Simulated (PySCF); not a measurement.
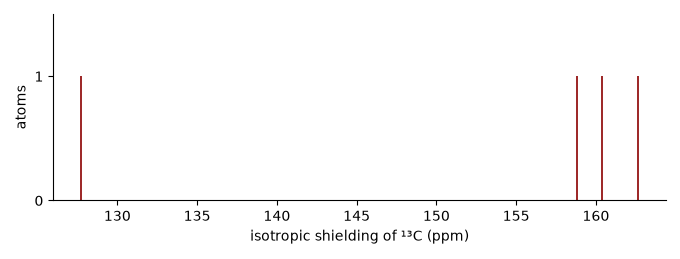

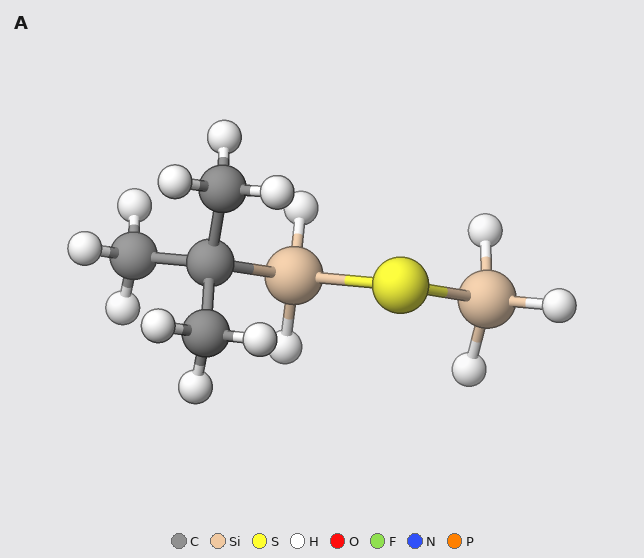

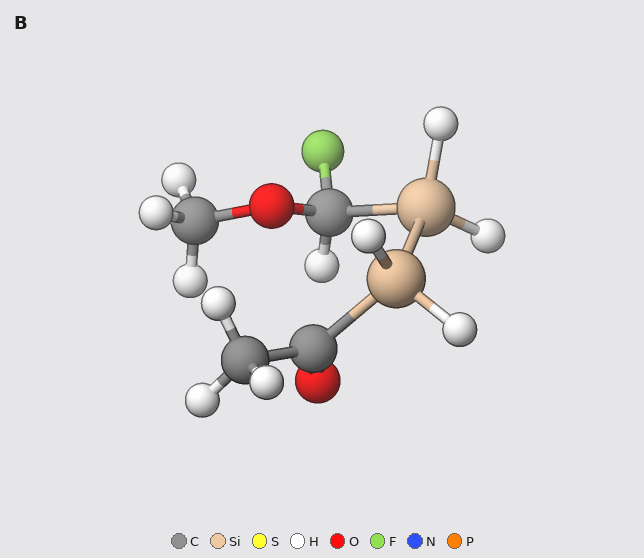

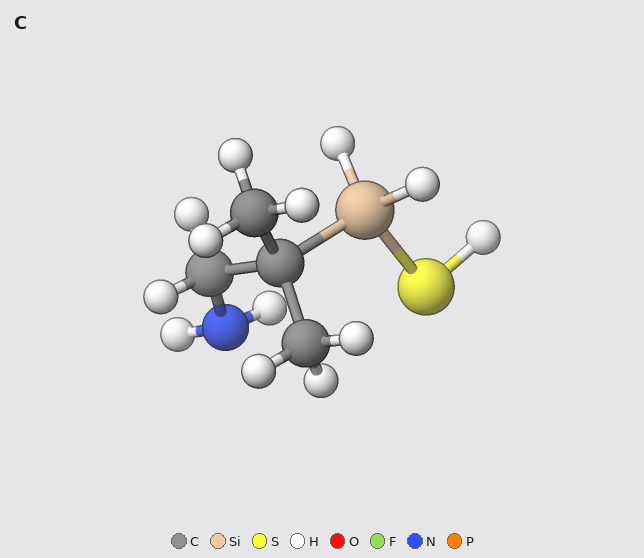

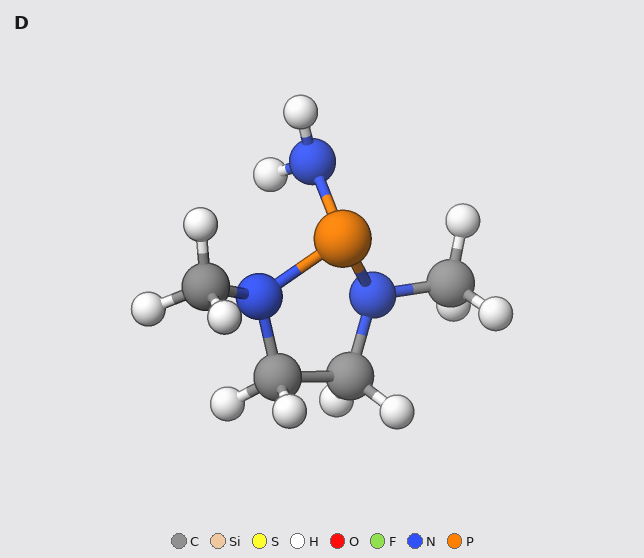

The sticks are computed shieldings of one of the molecules, for one fixed geometry (GFN2-xTB) with near-equal lines merged to their mean. Low shielding means a high chemical shift. Method: GIAO PBE0/pcSseg-1 NMR shielding, non-relativistic, gas phase (PySCF 2.14.0).

Match the spectrum to a structure.

Answer. C, `CC(C)(CN)[SiH2]S`. Its 4 C atoms give lines at 127.7, 158.8, 160.4, 162.6 ppm.

The geometry is semi-empirical. Around P, Si such bond lengths and angles can be off by a tenth of an ångström or more and by several degrees, and values that hang on the shape move with them.

Cost: 4 timed runs behind this (PBE0/pcSseg-1 NMR shielding; inputs of 20 to 21 atoms) took 58 to 77 s of wall time each, on one thread of Arm Neoverse N1. The hosts were shared, so the times are rough.
